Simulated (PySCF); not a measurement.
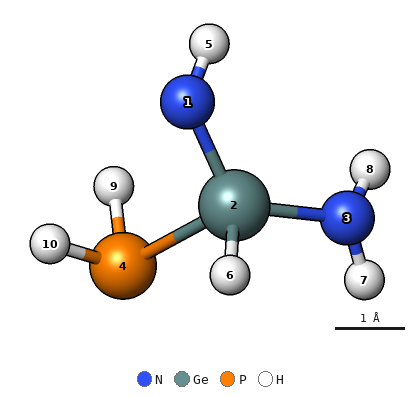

Fig. 1: The structure (ball-and-stick view, seen at a tilt; atoms are numbered from 1 in the order of the input). Sticks mark near contacts. Bond lengths as drawn: Ge–H 1.50 Å, Ge–N 1.73 to 1.83 Å, Ge–P 2.41 Å, H–N 1.01 Å and H–P 1.38 to 1.39 Å.

## Single-point calculation, with input and output: GePN₂H₆ (charge +1)

- system: GePN₂H₆, charge +1
- method: SVWN5/def2-SVP, RKS (PySCF 2.14.0)

The geometry is that of the parent species in another charge or spin state. The geometry comes from this level: GFN2-xTB.

**Output**
```
converged SCF energy = -2525.30586348722
total energy: -2525.30586349 hartree
```

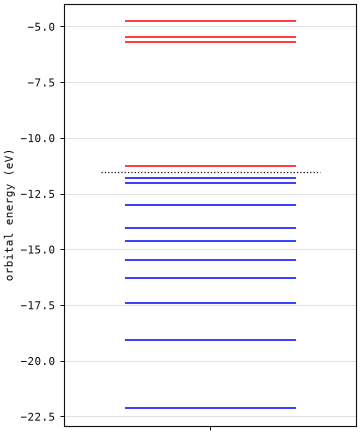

Fig. 2: Orbital energies near the frontier; the dotted line parts filled from empty levels, and levels within 0.02 eV of each other stand side by side. Highest filled −11.78 eV, lowest empty −11.25 eV, 0.53 eV apart.

This output came from the following input.

**The input (calc.py)**
```python
from pyscf import gto, dft

mol = gto.M(
    atom='start.xyz',
    max_memory=1860,
    basis='def2-svp',
    verbose=3,
    spin=0,
    charge=1,
)

mf = dft.RKS(mol, xc='svwn')
mf.grids.level = 4
mf.conv_tol = 1e-10
mf.kernel()
if not mf.converged:
    mf = mf.newton().run(mf.mo_coeff, mf.mo_occ)

etot = mf.e_tot
print(f'total energy: {etot:.8f} hartree')
```

**File start.xyz**
```
10

N     -0.981540     1.579930     0.122740
Ge     0.019240     0.250730     0.594230
N      1.817950     0.164190     0.289840
P     -1.025250    -1.630250    -0.484240
H     -0.692600     2.175930    -0.642080
H     -0.166160    -0.112670     2.042160
H      2.283670    -0.708530     0.479950
H      2.188750     0.557000    -0.562180
H     -1.142010    -1.027660    -1.729680
H     -2.302060    -1.248670    -0.110750
```

Command:
```bash
OMP_NUM_THREADS=1 python calc.py
```

**Summary**

```tsv
quantity	value
outcome	converged
total energy	−2525.305863 hartree
basis functions	108
HOMO	−11.78 eV
LUMO	−11.25 eV
hardware	1 thread of Arm Neoverse V1, 24 GiB of memory available, shared host
wall time	26 s
peak memory	0.38 GiB
```

**Notes**

Also noted for this run: dipole of an ion depends on the origin.
